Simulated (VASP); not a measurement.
## GaS monolayer and its bilayer

What are the lattice, gap and band positions of GaS monolayer, and what does a second sheet change?

Main program and level: VASP 6.6.1; r2SCAN with rVV10; plane waves and PAW (Ga, S), in the first sound run; inputs show where later runs differ.

## Step 1: Set-up

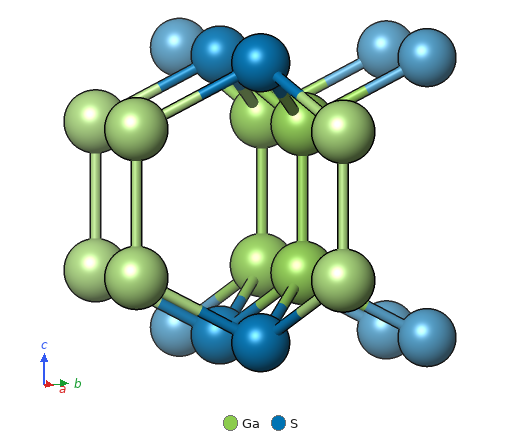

Start, viewed from the side, with the c axis up; gallium green, sulfur blue. 2×1×1 cells are drawn. Some periodic images of atoms are drawn too.

The cell holds 4 atoms: 2 Ga and 2 S. Cell: a = 3.640 Å, b = 3.640 Å, c = 22.000 Å, α = 90.0°, β = 90.0°, γ = 120.0°. Vacuum lies along c.

Structure file:

```xyz
4
Lattice="3.6400 0.0000 0.0000 -1.8200 3.1523 0.0000 0.0000 0.0000 22.0000" Properties=species:S:1:pos:R:3
Ga    0.0000    2.1016    9.7650
Ga    0.0000    2.1016   12.2350
S     1.8200    1.0508    8.6750
S     1.8200    1.0508   13.3250
```

## Step 2: Relaxing the monolayer

The sheet's cell relaxes in its plane with the atoms, while the vacuum is kept.

File INCAR:

```
SYSTEM = GaS
PREC = Normal
ENCUT = 350
EDIFF = 1E-06
NELM = 120
ISMEAR = 0
SIGMA = 0.03
LREAL = .FALSE.
ALGO = Normal
METAGGA = R2SCAN
LUSE_VDW = .TRUE.
IVDW_NL = 2
BPARAM = 11.95
CPARAM = 0.0093
LASPH = .TRUE.
NBANDS = 15
LORBIT = 11
LWAVE = .FALSE.
LCHARG = .FALSE.
KPAR = 4
IBRION = 2
NSW = 50
ISIF = 3
EDIFFG = -0.015
POTIM = 0.4
IDIPOL = 3
LDIPOL = .TRUE.
DIPOL = 0.5 0.5 0.5
LATTICE_CONSTRAINTS = .TRUE. .TRUE. .FALSE.
```

File POSCAR:

```
GaS
1.0
    3.6400000000      0.0000000000      0.0000000000
   -1.8200000000      3.1523324698      0.0000000000
    0.0000000000      0.0000000000     22.0000000000
Ga S
2 2
Direct
    0.3333333333      0.6666666667      0.4438636364
    0.3333333333      0.6666666667      0.5561363636
    0.6666666667      0.3333333333      0.3943181818
    0.6666666667      0.3333333333      0.6056818182
```

File KPOINTS:

```
Automatic mesh
0
Gamma
12 12 1
0 0 0
```

Potentials, in the order of the species: Ga and S (PBE family, release 64).

The run is started by

```bash
> mpirun -np 4 vasp_std
```

Output:

```text
[banner, memory and clock lines left out]
running    4 mpi-ranks, on    1 nodes
 distrk:  each k-point on    1 cores,    4 groups
 distr:  one band on    1 cores,    1 groups

 POSCAR found type information on POSCAR GaS
 POSCAR found :  2 types and       4 ions
|                                                                             |
|               ----> ADVICE to this user running VASP <----                  |
|                                                                             |
|     You have switched on vdW-DFT.                                           |
|     This routine was written and supplied by Jiri Klimes. We recommend      |
|     that you carefully read and cite the following publications:            |
|       J. Klimes, D.R. Bowler, A. Michelides                                 |
|          J. Phys.: Cond Matt. 22 022201 (2010)                              |
|       J. Klimes, D.R. Bowler, A. Michelides                                 |
|          Phys. Rev. B. 83, 195131 (2011)                                    |
|     and references therein.                                                 |
|                                                                             |

|                                                                             |
|               ----> ADVICE to this user running VASP <----                  |
|                                                                             |
|     You enforced a specific xc type in the INCAR file but a different       |
|     [... a line on the potential file left out ...]
|     I HOPE YOU KNOW WHAT YOU ARE DOING!                                     |
|                                                                             |

 LDA part: xc-table for (None), standard interpolation
 POSCAR, INCAR and KPOINTS ok, starting setup
 FFT: planning ... GRIDC
 FFT: planning ... GRID_SOFT
 FFT: planning ... GRID
 WAVECAR not read
 entering main loop
       N       E                     dE             d eps       ncg     rms          rms(c)
Total rVV10 correction in eV:      0.5447817    23.5777974
Total rVV10 correction in eV:      0.5447817    23.5777974
Total rVV10 correction in eV:      0.5447817    23.5777974
Total rVV10 correction in eV:      0.5447817    23.5777974
DAV:   1     0.826562763026E+02    0.82656E+02   -0.48342E+03   570   0.634E+02
DAV:   2    -0.302164187246E+02   -0.11287E+03   -0.10674E+03   849   0.146E+02
DAV:   3    -0.440992455159E+02   -0.13883E+02   -0.13744E+02   773   0.597E+01
DAV:   4    -0.444714691099E+02   -0.37222E+00   -0.37157E+00   782   0.118E+01
DAV:   5    -0.444814304658E+02   -0.99614E-02   -0.99598E-02   795   0.194E+00    0.901E+00
Total rVV10 correction in eV:      0.5565133    23.5779928
Total rVV10 correction in eV:      0.5565133    23.5779928
Total rVV10 correction in eV:      0.5565133    23.5779928
Total rVV10 correction in eV:      0.5565133    23.5779928
DAV:   6    -0.413637511011E+02    0.31177E+01   -0.11346E+00   724   0.675E+00    0.718E+00
Total rVV10 correction in eV:      0.5738569    23.5784723
Total rVV10 correction in eV:      0.5738569    23.5784723
Total rVV10 correction in eV:      0.5738569    23.5784723
Total rVV10 correction in eV:      0.5738569    23.5784723
DAV:   7    -0.413914316172E+02   -0.27681E-01   -0.46986E-01   773   0.382E+00    0.847E-01
Total rVV10 correction in eV:      0.5718844    23.5784538
Total rVV10 correction in eV:      0.5718844    23.5784538
Total rVV10 correction in eV:      0.5718844    23.5784538
Total rVV10 correction in eV:      0.5718844    23.5784538
DAV:   8    -0.413801525010E+02    0.11279E-01   -0.47605E-02   689   0.132E+00    0.856E-01
Total rVV10 correction in eV:      0.5741518    23.5784245
Total rVV10 correction in eV:      0.5741518    23.5784245
Total rVV10 correction in eV:      0.5741518    23.5784245
Total rVV10 correction in eV:      0.5741518    23.5784245
DAV:   9    -0.413824127381E+02   -0.22602E-02   -0.48380E-03   724   0.446E-01    0.116E-01
Total rVV10 correction in eV:      0.5752390    23.5783397
Total rVV10 correction in eV:      0.5752390    23.5783397
Total rVV10 correction in eV:      0.5752390    23.5783397
Total rVV10 correction in eV:      0.5752390    23.5783397
DAV:  10    -0.413831095333E+02   -0.69680E-03   -0.48098E-04   682   0.159E-01    0.591E-02
Total rVV10 correction in eV:      0.5759556    23.5782303
Total rVV10 correction in eV:      0.5759556    23.5782303
Total rVV10 correction in eV:      0.5759556    23.5782303
Total rVV10 correction in eV:      0.5759556    23.5782303
DAV:  11    -0.413837560244E+02   -0.64649E-03   -0.32944E-04   696   0.121E-01    0.491E-02
Total rVV10 correction in eV:      0.5763115    23.5781888
Total rVV10 correction in eV:      0.5763115    23.5781888
Total rVV10 correction in eV:      0.5763115    23.5781888
Total rVV10 correction in eV:      0.5763115    23.5781888
DAV:  12    -0.413838591611E+02   -0.10314E-03   -0.24529E-05   745   0.375E-02    0.341E-02
Total rVV10 correction in eV:      0.5768584    23.5779911
Total rVV10 correction in eV:      0.5768584    23.5779911
Total rVV10 correction in eV:      0.5768584    23.5779911
Total rVV10 correction in eV:      0.5768584    23.5779911
DAV:  13    -0.413841375494E+02   -0.27839E-03   -0.10332E-04   696   0.608E-02    0.167E-02
Total rVV10 correction in eV:      0.5769010    23.5779508
Total rVV10 correction in eV:      0.5769010    23.5779508
Total rVV10 correction in eV:      0.5769010    23.5779508
Total rVV10 correction in eV:      0.5769010    23.5779508
DAV:  14    -0.413841977384E+02   -0.60189E-04   -0.53270E-06   801   0.167E-02    0.107E-02
Total rVV10 correction in eV:      0.5770070    23.5778744
Total rVV10 correction in eV:      0.5770070    23.5778744
Total rVV10 correction in eV:      0.5770070    23.5778744
Total rVV10 correction in eV:      0.5770070    23.5778744
DAV:  15    -0.413843203953E+02   -0.12266E-03   -0.85985E-06   738   0.156E-02    0.897E-03
Total rVV10 correction in eV:      0.5771236    23.5777854
Total rVV10 correction in eV:      0.5771236    23.5777854
Total rVV10 correction in eV:      0.5771236    23.5777854
Total rVV10 correction in eV:      0.5771236    23.5777854
DAV:  16    -0.413844945779E+02   -0.17418E-03   -0.31646E-05   724   0.249E-02    0.805E-03
Total rVV10 correction in eV:      0.5771374    23.5777847
Total rVV10 correction in eV:      0.5771374    23.5777847
Total rVV10 correction in eV:      0.5771374    23.5777847
Total rVV10 correction in eV:      0.5771374    23.5777847
DAV:  17    -0.413845058115E+02   -0.11234E-04   -0.19810E-06   737   0.807E-03    0.406E-03
Total rVV10 correction in eV:      0.5771096    23.5777865
[...]
Total rVV10 correction in eV:      0.5756035    23.5777961
DAV:   1    -0.414562849159E+02   -0.71752E-01   -0.21436E+00   598   0.863E+00    0.169E+00
Total rVV10 correction in eV:      0.5709247    23.5784303
Total rVV10 correction in eV:      0.5709247    23.5784303
Total rVV10 correction in eV:      0.5709247    23.5784303
Total rVV10 correction in eV:      0.5709247    23.5784303
DAV:   2    -0.414194298712E+02    0.36855E-01   -0.14638E-01   794   0.268E+00    0.925E-01
Total rVV10 correction in eV:      0.5688922    23.5783531
Total rVV10 correction in eV:      0.5688922    23.5783531
Total rVV10 correction in eV:      0.5688922    23.5783531
Total rVV10 correction in eV:      0.5688922    23.5783531
DAV:   3    -0.414142047423E+02    0.52251E-02   -0.33919E-02   710   0.946E-01    0.314E-01
Total rVV10 correction in eV:      0.5683118    23.5781865
Total rVV10 correction in eV:      0.5683118    23.5781865
Total rVV10 correction in eV:      0.5683118    23.5781865
Total rVV10 correction in eV:      0.5683118    23.5781865
DAV:   4    -0.414132422192E+02    0.96252E-03   -0.15994E-03   745   0.295E-01    0.134E-01
Total rVV10 correction in eV:      0.5676032    23.5781187
Total rVV10 correction in eV:      0.5676032    23.5781187
Total rVV10 correction in eV:      0.5676032    23.5781187
Total rVV10 correction in eV:      0.5676032    23.5781187
DAV:   5    -0.414129649826E+02    0.27724E-03   -0.74247E-04   780   0.177E-01    0.106E-01
Total rVV10 correction in eV:      0.5675969    23.5780872
Total rVV10 correction in eV:      0.5675969    23.5780872
Total rVV10 correction in eV:      0.5675969    23.5780872
Total rVV10 correction in eV:      0.5675969    23.5780872
DAV:   6    -0.414129963965E+02   -0.31414E-04   -0.62325E-05   752   0.477E-02    0.325E-02
Total rVV10 correction in eV:      0.5673789    23.5780254
Total rVV10 correction in eV:      0.5673789    23.5780254
Total rVV10 correction in eV:      0.5673789    23.5780254
Total rVV10 correction in eV:      0.5673789    23.5780254
DAV:   7    -0.414129899511E+02    0.64453E-05   -0.57857E-05   668   0.512E-02    0.721E-03
Total rVV10 correction in eV:      0.5674006    23.5780016
Total rVV10 correction in eV:      0.5674006    23.5780016
Total rVV10 correction in eV:      0.5674006    23.5780016
Total rVV10 correction in eV:      0.5674006    23.5780016
DAV:   8    -0.414130042673E+02   -0.14316E-04   -0.48433E-06   640   0.140E-02    0.517E-03
Total rVV10 correction in eV:      0.5674506    23.5779208
Total rVV10 correction in eV:      0.5674506    23.5779208
Total rVV10 correction in eV:      0.5674506    23.5779208
Total rVV10 correction in eV:      0.5674506    23.5779208
DAV:   9    -0.414130396824E+02   -0.35415E-04   -0.53418E-06   682   0.130E-02    0.271E-03
Total rVV10 correction in eV:      0.5674628    23.5778998
Total rVV10 correction in eV:      0.5674628    23.5778998
Total rVV10 correction in eV:      0.5674628    23.5778998
Total rVV10 correction in eV:      0.5674628    23.5778998
DAV:  10    -0.414130522533E+02   -0.12571E-04   -0.62498E-07   656   0.575E-03    0.236E-03
Total rVV10 correction in eV:      0.5675033    23.5778330
Total rVV10 correction in eV:      0.5675033    23.5778330
Total rVV10 correction in eV:      0.5675033    23.5778330
Total rVV10 correction in eV:      0.5675033    23.5778330
DAV:  11    -0.414130812454E+02   -0.28992E-04   -0.47594E-06   696   0.114E-02    0.644E-04
Total rVV10 correction in eV:      0.5675094    23.5778156
Total rVV10 correction in eV:      0.5675094    23.5778156
Total rVV10 correction in eV:      0.5675094    23.5778156
Total rVV10 correction in eV:      0.5675094    23.5778156
DAV:  12    -0.414130885125E+02   -0.72671E-05   -0.49440E-07   649   0.491E-03    0.399E-04
Total rVV10 correction in eV:      0.5675093    23.5777992
Total rVV10 correction in eV:      0.5675093    23.5777992
Total rVV10 correction in eV:      0.5675093    23.5777992
Total rVV10 correction in eV:      0.5675093    23.5777992
DAV:  13    -0.414130948495E+02   -0.63370E-05   -0.52993E-07   558   0.439E-03    0.304E-04
Total rVV10 correction in eV:      0.5675089    23.5777948
Total rVV10 correction in eV:      0.5675089    23.5777948
Total rVV10 correction in eV:      0.5675089    23.5777948
Total rVV10 correction in eV:      0.5675089    23.5777948
DAV:  14    -0.414130956892E+02   -0.83975E-06   -0.15312E-07   642   0.320E-03
Total rVV10 correction in eV:      0.5675062    23.5777938
Total rVV10 correction in eV:      0.5675062    23.5777938
Total rVV10 correction in eV:      0.5675062    23.5777938
Total rVV10 correction in eV:      0.5675062    23.5777938
Total rVV10 correction in eV:      0.5675077    23.5777929
Total rVV10 correction in eV:      0.5675077    23.5777929
Total rVV10 correction in eV:      0.5675077    23.5777929
Total rVV10 correction in eV:      0.5675077    23.5777929
   2 F= -.41413096E+02 E0= -.41413096E+02  d E =-.285620E-01
[... from here on, the cycles between the ionic steps are left out ...]
   3 F= -.41414757E+02 E0= -.41414757E+02  d E =-.302232E-01
   4 F= -.41418791E+02 E0= -.41418791E+02  d E =-.403383E-02
   5 F= -.41419266E+02 E0= -.41419266E+02  d E =-.450882E-02
   6 F= -.41419270E+02 E0= -.41419270E+02  d E =-.451304E-02
   7 F= -.41419563E+02 E0= -.41419563E+02  d E =-.293257E-03
   8 F= -.41420056E+02 E0= -.41420056E+02  d E =-.786227E-03
   9 F= -.41420095E+02 E0= -.41420095E+02  d E =-.825530E-03
  10 F= -.41420008E+02 E0= -.41420008E+02  d E =0.870847E-04
 trial-energy change:    0.000087  1 .order    0.000069   -0.000290    0.000428
 step:   0.7085(harm=  0.7774)  dis= 0.00054  next Energy=   -41.420148 (dE=-0.526E-04)
 bond charge predicted
       N       E                     dE             d eps       ncg     rms          rms(c)
Total rVV10 correction in eV:      0.5681896    23.5778023
Total rVV10 correction in eV:      0.5681896    23.5778023
Total rVV10 correction in eV:      0.5681896    23.5778023
Total rVV10 correction in eV:      0.5681896    23.5778023
DAV:   1    -0.414202946947E+02   -0.28646E-03   -0.79664E-03   570   0.508E-01    0.990E-02
Total rVV10 correction in eV:      0.5679159    23.5778262
Total rVV10 correction in eV:      0.5679159    23.5778262
Total rVV10 correction in eV:      0.5679159    23.5778262
Total rVV10 correction in eV:      0.5679159    23.5778262
DAV:   2    -0.414201768572E+02    0.11784E-03   -0.54041E-04   710   0.148E-01    0.475E-02
Total rVV10 correction in eV:      0.5677818    23.5778128
Total rVV10 correction in eV:      0.5677818    23.5778128
Total rVV10 correction in eV:      0.5677818    23.5778128
Total rVV10 correction in eV:      0.5677818    23.5778128
DAV:   3    -0.414201516884E+02    0.25169E-04   -0.13081E-04   682   0.621E-02    0.166E-02
Total rVV10 correction in eV:      0.5677553    23.5778062
Total rVV10 correction in eV:      0.5677553    23.5778062
Total rVV10 correction in eV:      0.5677553    23.5778062
Total rVV10 correction in eV:      0.5677553    23.5778062
DAV:   4    -0.414201479784E+02    0.37100E-05   -0.41299E-06   689   0.157E-02    0.116E-02
Total rVV10 correction in eV:      0.5677379    23.5778051
Total rVV10 correction in eV:      0.5677379    23.5778051
Total rVV10 correction in eV:      0.5677379    23.5778051
Total rVV10 correction in eV:      0.5677379    23.5778051
DAV:   5    -0.414201483042E+02   -0.32577E-06   -0.97579E-07   488   0.669E-03
Total rVV10 correction in eV:      0.5677002    23.5777951
Total rVV10 correction in eV:      0.5677002    23.5777951
Total rVV10 correction in eV:      0.5677002    23.5777951
Total rVV10 correction in eV:      0.5677002    23.5777951
Total rVV10 correction in eV:      0.5677057    23.5778028
Total rVV10 correction in eV:      0.5677057    23.5778028
Total rVV10 correction in eV:      0.5677057    23.5778028
Total rVV10 correction in eV:      0.5677057    23.5778028
  11 F= -.41420148E+02 E0= -.41420148E+02  d E =-.528504E-04
 curvature:  -0.55 expect dE=-0.118E-05 dE for cont linesearch -0.104E-07
 trial: gam= 0.03180 g(F)=  0.209E-05 g(S)=  0.605E-07 ort =-0.201E-05 (trialstep = 0.168E+01)
 search vector abs. value=  0.224E-05
 reached required accuracy - stopping structural energy minimisation
```

Elapsed: 6 min, on 4 MPI ranks of Intel Xeon 6975P-C (Granite Rapids), shared host; peak memory 1.4 GiB; 20 min of CPU time.

The logs omit lines about the potential files and the build; timing stands in the text.

(Continued in part 2 of 9.)

[Lines on the potential files, build, host, timing and source positions are cut from VASP's logs without a mark.]

[Logs are printed without paths, hosts, clocks, repeated set-up lines and the standing remarks that a program may print on its own settings, such as how far it seeks lower states.]

[Hosts, paths, dates, database ids (printed as entryN), source tags and the programs' standing remarks are cut or masked in the printed files.]

[Runs that stopped without an error message from VASP are left out.]

[In band tables of VASP the shares of atoms and orbitals are scaled to a sum of 1 inside the atoms' spheres.]
